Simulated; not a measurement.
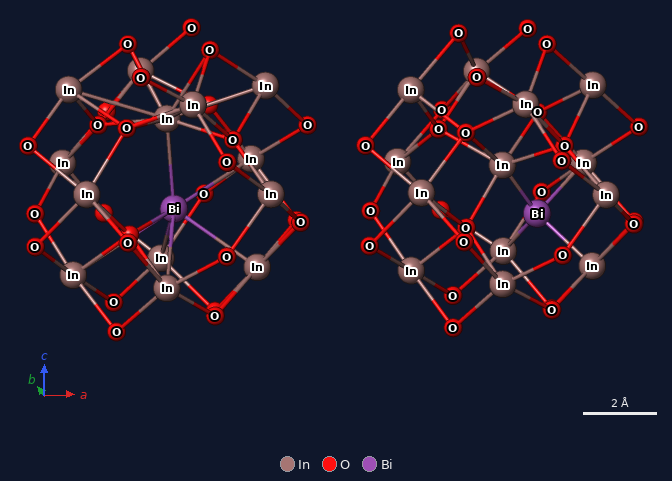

Two geometries of a defect cell of composition In$_{32}$O$_{47}$Bi, drawn at one scale. One is the start of a relaxation, the other its converged end. A ball-and-stick model of the atoms within 5.0 Å of the atom that moves most (axes of the cell of the calculation (origin shifted)), seen from a free direction.

These are results of DFT, PBEsol, PAW, plane waves, not measurements. (plane-wave cutoff 420 eV; k-point mesh 1 × 1 × 1; mesh shifted by (0.25, 0.25, 0.25); collinear spin; atoms relaxed in a fixed cell; force threshold 0.03 eV/Å; at most 80 steps)

### Which geometry has the lower energy?

The left one is the relaxed one. The atom that moves furthest is an In atom (1.31 Å along +c). By element the largest moves are In 1.31 Å, Bi 0.94 Å, O 0.34 Å. The cell doesn't change. Near-neighbour distances that change, for instance: In–O 3.862 → 2.354 Å, In–O 3.849 → 2.528 Å, In–O 2.154 → 3.441 Å, Bi–In 2.253 → 3.139 Å. New bonds form, among them: Bi–O (2.93 → 2.17 Å), In–O (3.85 → 2.53 Å), In–O (3.86 → 2.35 Å). Bonds break, among them: In–O (2.15 → 3.44 Å). Bond angles that change, for instance: O–In–O 114.6° → 177.1°, O–In–Bi 164.3° → 103.4°, O–In–Bi 111.8° → 77.4°. The energy falls by 11.419 eV per cell of the calculation in 13 geometry steps. The largest force component goes from 12 to 0.027 eV/Å. The program noted that the starting moments weren't kept. The run may lie on a higher electronic state than the lowest, so the end point isn't shown to be the ground-state structure. The run took 18 s on 1 × NVIDIA GB200 with 8 threads of Arm Neoverse-V2, peak memory 2.1 GiB.
